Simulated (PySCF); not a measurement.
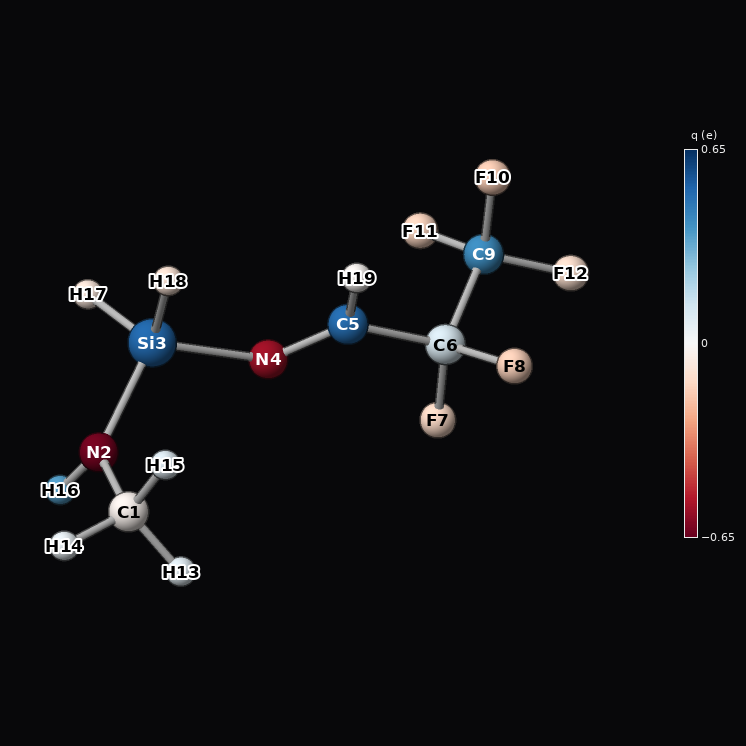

Atoms are coloured by their ESP-fitted charges. The computed structure is the end point of a PBE0-D3(BJ)/def2-SVP optimisation. No frequency run is at hand to confirm it as a minimum. Properties computed with PBE0/pcSseg-1, gas phase (PySCF 2.14.0).

Which atom carries the highest charge (most positive or least negative)?

Si3 (0.50 e).

And the lowest?

N2 (−0.62 e).

Give the ESP-fitted charges atom by atom.

```tsv
atom	value (e)
C1	−0.03
N2	−0.62
Si3	0.50
N4	−0.55
C5	0.49
C6	0.10
F7	−0.12
F8	−0.15
C9	0.40
F10	−0.16
F11	−0.14
F12	−0.11
H13	0.07
H14	0.05
H15	0.08
H16	0.36
H17	−0.07
H18	−0.09
H19	−0.02
```

The PBE0/pcSseg-1 NMR shielding run behind this (19 atoms in its input) took 34 s of wall time on 2 threads of AMD EPYC 7B13, with a peak memory of 2 GiB. The host was shared with other jobs, which can slow a run.
